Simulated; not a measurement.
**Single-point calculation of GeH2F (charge −1)**

- system: GeH2F, charge −1
- method: HF/STO-3G, UHF

A bond length was changed on purpose from its optimised value.

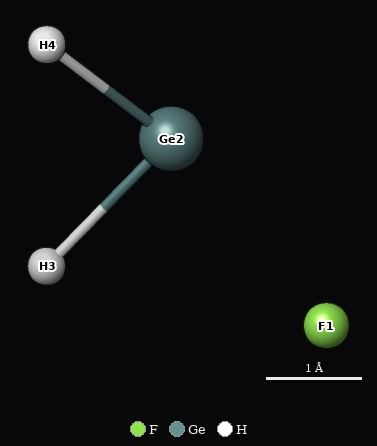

Figure 1. The structure as given in the input (ball-and-stick view, seen at an oblique angle; atoms are numbered from 1 in the order of the input). Sticks mark near contacts.

**Key numbers**

| quantity | value |
| --- | --- |
| outcome | converged |
| total energy | −2150.563889 hartree |
| basis functions | 25 |
| ⟨S²⟩ | 1.043 |
| SCF solution under orbital rotations | stable |
| hardware | 1 thread of Arm Neoverse V1, 24 GiB of memory available, shared host |
| wall time | 0.68 s |
| peak memory | 0.08 GiB |

⟨S²⟩ is 1.04 against 0.00 for a pure state: the solution is spin-contaminated.

**Input**
```yaml
crystal:
  periodic: [false, false, false]
  atoms:
    - {symbol: F, position_ang: [-0.384381, -0.737787, 3.495924]}
    - {symbol: Ge, position_ang: [0.551710, -0.433670, -0.262640]}
    - {symbol: H, position_ang: [-1.254550, -0.490040, -0.992470]}
    - {symbol: H, position_ang: [0.619180, 1.509430, -0.361540]}
basis:
  gaussian:
    orbitals: STO-3G
total_charge: -1
magnetization:
  spin_polarized: true
  initial_magnetization: 0
hamiltonian:
  xc: hf
accuracy: high
```

Launch command:
```bash
dft run run.yaml --threads 1 --pin off --max-ram 2610MiB --events-out events.jsonl --progress --plain --runs-dir runs
```

**What the program printed**
```
Functional definition: HF
  name "HF"
  exchange = exact_x
  correlation = 0
306 factors; integrals over basis functions are off by at most 3.5e-8 eV
mean field evaluation 1: about -58512.8822 eV, gradient 8.3e0 eV
mean field evaluation 2: about -58512.8937 eV, gradient 8.2e0 eV
mean field evaluation 4: about -58513.6356 eV, gradient 4.3e0 eV
mean field evaluation 8: about -58497.0148 eV, gradient 1.9e1 eV
mean field evaluation 16: about -58514.8329 eV, gradient 4.1e-1 eV
mean field evaluation 32: about -58519.8246 eV, gradient 6.5e-7 eV
mean field evaluation 64: about -58519.7835 eV, gradient 1.3e-1 eV
mean field evaluation 96: about -58519.7932 eV, gradient 4.9e-2 eV
mean field evaluation 128: about -58515.5301 eV, gradient 2.7e0 eV
mean field evaluation 160: about -58515.0403 eV, gradient 5.6e-1 eV
mean field -58519.82462435 eV, -2150.5638887832 hartree, gradient 1.3e-8 eV, S^2 1.043356; 5 other end points of the search recorded, 0 dependent functions left out
reference -58519.82462435 eV, -2150.5638887832 hartree; 22, 22 occupied and 3, 3 virtual orbitals, 306 factors
Total energy: -58519.82462435 eV, -2150.5638887832 hartree
```
